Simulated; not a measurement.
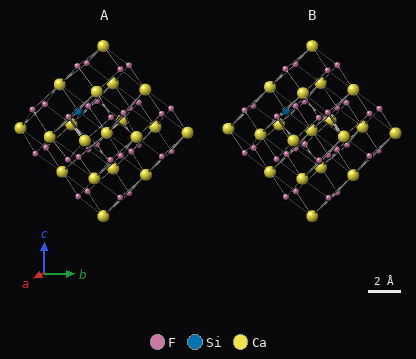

Two geometries of a defect cell of composition F₆₃SiCa₃₂ (cell charge −1), drawn at one scale. One is the start of a relaxation, the other its converged end. The picture is a ball-and-stick view of the atoms within 5.8 Å of the atom that moves most (axes of the cell of the calculation (origin shifted)), seen slightly off an axis.

Theory: DFT, PBEsol, PAW, plane waves. (plane-wave cutoff 420 eV; k-point mesh 1 × 1 × 1; mesh shifted by (0.25, 0.25, 0.25); collinear spin; atoms relaxed in a fixed cell; force threshold 0.03 eV/Å; at most 80 steps)

Q: Which geometry has the lower energy?

A: Structure A is the relaxed one. After 5 geometry steps the energy has fallen by 2.440 eV per cell of the calculation. The largest force component goes from 2 to 0.027 eV/Å. A Ca atom moves most: 0.27 Å along [−1 2 −2]. By element the largest moves are Ca 0.27 Å, F 0.26 Å, Si 0.06 Å. The cell doesn't change. Among the contacts that change: Ca–Si 2.383 → 2.633 Å, Ca–F 2.330 → 2.579 Å, Ca–Si 2.324 → 2.571 Å, Ca–F 2.335 → 2.560 Å. Bond angles that change, for instance: Ca–F–Ca 109.4° → 119.4°, Ca–F–Ca 109.3° → 117.5°, Ca–F–Ca 110.2° → 118.1°. Cost: 11 s on 1 × NVIDIA GB200 with 8 threads of Arm Neoverse-V2, peak memory 2.1 GiB.

Limits of the set-up: the cell is charged, on a uniform background, and energies carry no finite-size correction.
